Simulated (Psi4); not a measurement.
# AlH3 (SMILES [AlH3]): MP3/def2-TZVPPD

Aim: the vertical electron affinity of AlH3 at MP3/def2-TZVPPD, from 2 runs. 

Program for the calculation: Psi4 1.11.

## 1. The structure to begin with

AlH3: 4 atoms, total charge 0, spin state singlet. SMILES: `[AlH3]`. Geometry: relaxed at PBE0-D4/def2-TZVP.

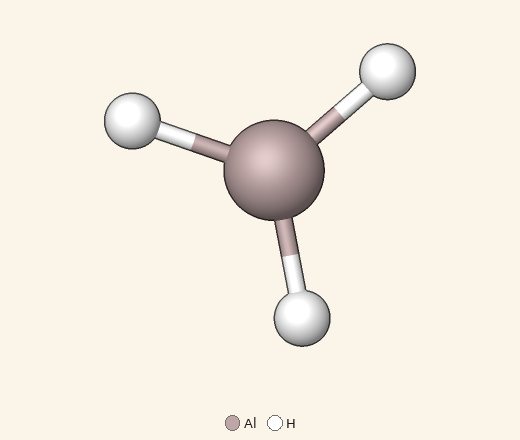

Viewed from a chosen angle; aluminium light grey, hydrogen white.

## 2. A single-point energy at MP3/def2-TZVPPD

Contents of run.py:

```python
import psi4

psi4.set_memory(2200000000)
psi4.set_num_threads(1)
psi4.core.set_output_file('psi4.out', False)

m = psi4.geometry("""
0 1
Al
H 1 1.585784
H 1 1.585759 2 120.00306
H 1 1.585852 3 119.9976 2 179.94931
symmetry c1
no_reorient
no_com
""")

options = {'basis': 'def2-TZVPPD', 'reference': 'rhf', 'puream': True, 'e_convergence': 1e-09, 'd_convergence': 1e-08, 'scf_type': 'pk', 'num_frozen_docc': 5, 'mp_type': 'conv'}
psi4.set_options(options)

energy_value = psi4.energy("mp3")
print(f'mp3 energy: {energy_value:.10f} Eh')
```

Launch:

```bash
python run.py
```

psi4.out:

```text
[...]
  Running in c1 symmetry.
[...]
  Nuclear repulsion =   13.592190520681132
[...]
  Multiplicity = 1
[...]
  Nalpha       = 8
  Nbeta        = 8
[...]
    Number of basis functions: 99
[...]
   @RHF iter   1:  -243.63490860181795   -6.22300e-01   1.24665e-03 ADIIS/DIIS
[...]
   @RHF iter   8:  -243.64194387634780   -2.84217e-12   1.06615e-09 DIIS
[...]
    Orbital Energies [Eh]
    ---------------------
    Doubly Occupied:
       1A    -58.474183     2A     -4.890153     3A     -3.205599
       4A     -3.202788     5A     -3.202787     6A     -0.568659
       7A     -0.431682     8A     -0.431668
[...]
  @RHF Final Energy:  -243.64194387634780
   => Energetics <=
    Nuclear Repulsion Energy =             13.5921905206811324
    One-Electron Energy =                -365.6532294503110165
    Two-Electron Energy =                 108.4190950532820779
    Total Energy =                       -243.6419438763477956
[...]
 Multipole Moments:
 ------------------------------------------------------------------------------------
     Multipole            Electronic (a.u.)      Nuclear  (a.u.)        Total (a.u.)
 ------------------------------------------------------------------------------------
 L = 1.  Multiply by 2.5417464519 to convert [e a0] to [Debye]
 Dipole X            :          0.0018912           -0.0010622            0.0008290
 Dipole Y            :          0.0002214           -0.0001152            0.0001062
 Dipole Z            :          0.0001299           -0.0000687            0.0000612
 Magnitude           :                                                    0.0008380
[...]
	SCS-MP2 Total Energy (a.u.)        :  -243.75125810076293
	SOS-MP2 Total Energy (a.u.)        :  -243.75867906153476
[...]
	SOS-PI-MP2 Total Energy (a.u.)     :  -243.76765869116454
[...]
	MP2 Total Energy (a.u.)            :  -243.73641617921928
[...]
	SCS-MP3 Total Energy (a.u.)        :  -243.75580602234086
[...]
	MP3 Total Energy (a.u.)            :  -243.75460786553100
[...]
```

Standard output:

```text
mp3 energy: -243.7546078655 Eh
```

Run time: 13 s. Hardware: 1 thread of Intel Xeon Platinum 8259CL at 2.50GHz (Skylake/Cascade Lake), shared host; peak memory 1.2 GiB.

## 3. The doublet anion, same level

Contents of alh3.dat:

```
memory 2200 MB

molecule system {
  -1 2
  Al     0.02588925    -0.02796795    -0.00963760
  H      1.19657458     1.26781726     2.42565245
  H     -2.53374479    -1.57225214     0.19861022
  H      1.41616076     0.21864131    -2.65298651
  units au
  symmetry c1
}

set reference uhf
set puream true
set e_convergence 1e-09
set d_convergence 1e-08
set scf_type pk
set num_frozen_docc 5
set maxiter 100
set mp_type conv

E = energy("mp3/def2-TZVPPD")
```

Launch:

```bash
psi4 -i alh3.dat -o alh3.out -n 1
```

alh3.out:

```text
[...]
  Running in c1 symmetry.
[...]
  Nuclear repulsion =   13.592190812029287
[...]
  Multiplicity = 2
[...]
  Nalpha       = 9
  Nbeta        = 8
[...]
    Number of basis functions: 99
[...]
   @UHF iter   1:  -243.59624681027458   -5.83638e-01   1.76080e-03 DIIS/ADIIS
[...]
   @UHF iter  12:  -243.62139923044393   -2.03215e-11   9.41136e-09 DIIS
[...]
   @S^2 Observed:                7.664114811E-01
[...]
    Orbital Energies [Eh]
    ---------------------
    Alpha Occupied:
       1A    -58.225984     2A     -4.643674     3A     -2.963484
       4A     -2.956930     5A     -2.956930     6A     -0.361576
       7A     -0.211897     8A     -0.211885     9A      0.007027
    Alpha Virtual:
      10A      0.177556    11A      0.242216    12A      0.248706
      13A      0.248707    14A      0.256881    15A      0.256881
      16A      0.299927    17A      0.299929    18A      0.381998
      19A      0.387503    20A      0.428381    21A      0.428389
      22A      0.457353    23A      0.470745    24A      0.470746
      25A      0.489719    26A      0.517696    27A      0.517698
[...]
  @UHF Final Energy:  -243.62139923044393
   => Energetics <=
    Nuclear Repulsion Energy =             13.5921908120292869
    One-Electron Energy =                -369.3965121975066950
    Two-Electron Energy =                 112.1829221550334807
    Total Energy =                       -243.6213992304439273
  UHF NO Occupations:
  HONO-2 :    7  A 1.9990563
  HONO-1 :    8  A 1.9936626
[...]
 Multipole Moments:
 ------------------------------------------------------------------------------------
     Multipole            Electronic (a.u.)      Nuclear  (a.u.)        Total (a.u.)
 ------------------------------------------------------------------------------------
 L = 1.  Multiply by 2.5417464519 to convert [e a0] to [Debye]
 Dipole X            :          0.0009378            0.0006119            0.0015497
 Dipole Y            :         -0.0017332           -0.0008742           -0.0026073
 Dipole Z            :          0.0006220            0.0000874            0.0007094
 Magnitude           :                                                    0.0031150
[...]
	SCS-MP2 Total Energy (a.u.)        :  -243.74167704075069
	SOS-MP2 Total Energy (a.u.)        :  -243.74716418464072
[...]
	SOS-PI-MP2 Total Energy (a.u.)     :  -243.75683841188663
[...]
	MP2 Total Energy (a.u.)            :  -243.73070275297064
[...]
	SCS-MP3 Total Energy (a.u.)        :  -243.74689180936451
[...]
	MP3 Total Energy (a.u.)            :  -243.75156182742597
[...]
```

Wall time 28 s (1 thread of Intel Xeon Platinum 8259CL at 2.50GHz (Skylake/Cascade Lake), shared host); peak memory 1.3 GiB.

## 4. Outcome

Level: MP3/def2-TZVPPD, 5 core orbitals frozen.

| quantity | value |
| --- | --- |
| singlet AlH3: total energy | -243.75461 Eh |
| singlet AlH3: HOMO energy (Hartree–Fock orbitals) | -11.75 eV |
| singlet AlH3: LUMO energy (Hartree–Fock orbitals) | 0.88 eV |
| singlet AlH3: HOMO–LUMO gap (Hartree–Fock orbitals) | 12.63 eV |
| singlet AlH3: correlation energy (5 core orbitals frozen) | -112.7 mEh |
| doublet anion: total energy | -243.75156 Eh |
| doublet anion: HOMO energy (Hartree–Fock orbitals) (highest over α and β) | 0.19 eV |
| doublet anion: LUMO energy (Hartree–Fock orbitals) (lowest over α and β) | 4.83 eV |
| doublet anion: correlation energy (5 core orbitals frozen) | -130.2 mEh |
| doublet anion: ⟨S²⟩ of the reference determinant | 0.766 |
| vertical electron affinity (to the doublet anion) | -0.083 eV |

**Reading.** The anion lies 0.08 eV (8.0 kJ/mol) above the neutral: the electron isn't bound at this level, and such a value depends on the basis. The HOMO (doublet anion) lies at positive energy, 0.19 eV: the electron is unbound at this level or held by a compact basis; values depend on the basis.
